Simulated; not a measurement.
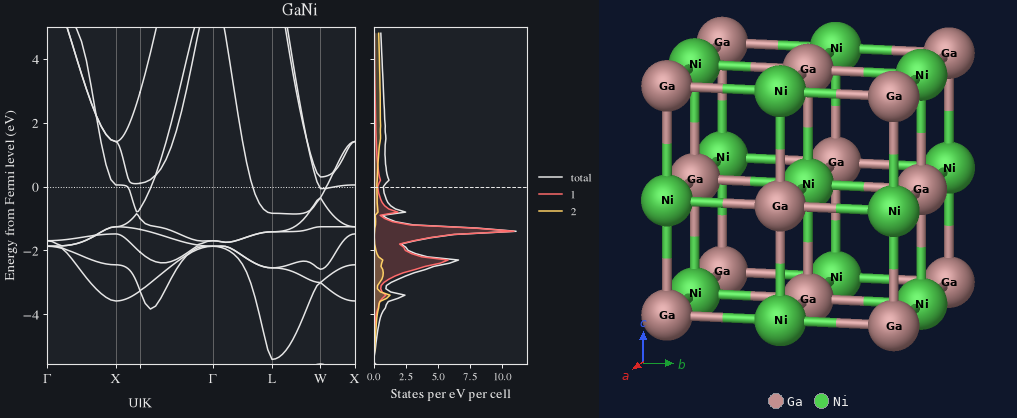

Band structure and density of states, beside the structure. Energies are counted from the Fermi level. The partial curves are projected on Löwdin-orthogonalised atomic shells.

Structure: GaNi, space group Fm-3m (No. 225), 2 atoms in the cell.

Computed with an electronic-structure code: DFT PBE, scalar-relativistic, plane waves, PAW, no spin polarisation, 20×20×20 k mesh, Gaussian smearing of 0.1 eV.

Question: The numbered curves are projections. Which is which? The candidates: Ga 4p, Ni 3d.

Answer: 1 is Ni 3d; 2 is Ga 4p.

Question: Metal, semiconductor or insulator?

Answer: A metal: bands cross the Fermi level along this path.

The run has no spin polarisation, so a magnetic state may lie lower. The structure is an invented one, so it need not be a known or stable phase.

Time and hardware: the PBE single point behind this (2 atoms in its input) took 27 s (wall time) on one thread of Intel Xeon Platinum 8375C (Ice Lake), with a peak memory of 0.51 GiB. The host was shared, so the time is rough. The program was a development build.
